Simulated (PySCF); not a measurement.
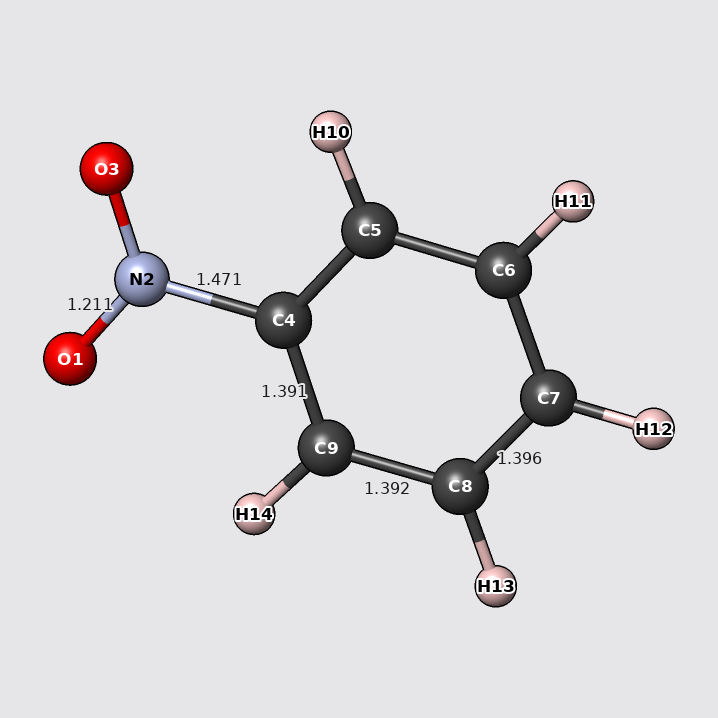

The numbers beside the sticks are distances in Å. Sticks don't show bond order. Computed geometry: PBE0-D3(BJ)/def2-SVP optimisation. No frequency run is at hand to confirm it as a minimum.

Q: Which of the marked bonds are single, double, triple or aromatic?

A: O1–N2 delocalised (between two orders); N2–C4 single; C4–C9 aromatic; C7–C8 aromatic; C8–C9 aromatic. This is one Lewis structure.

Q: Give the structure as SMILES.

A: O=[N+]([O-])c1ccccc1

Cost: the PBE0-D3(BJ)/def2-SVP geometry optimisation behind this (14 atoms in its input) took 2.8 min of wall time on one thread of Arm Neoverse V1, with a peak memory of 0.6 GiB. The host was shared, so the time is rough.
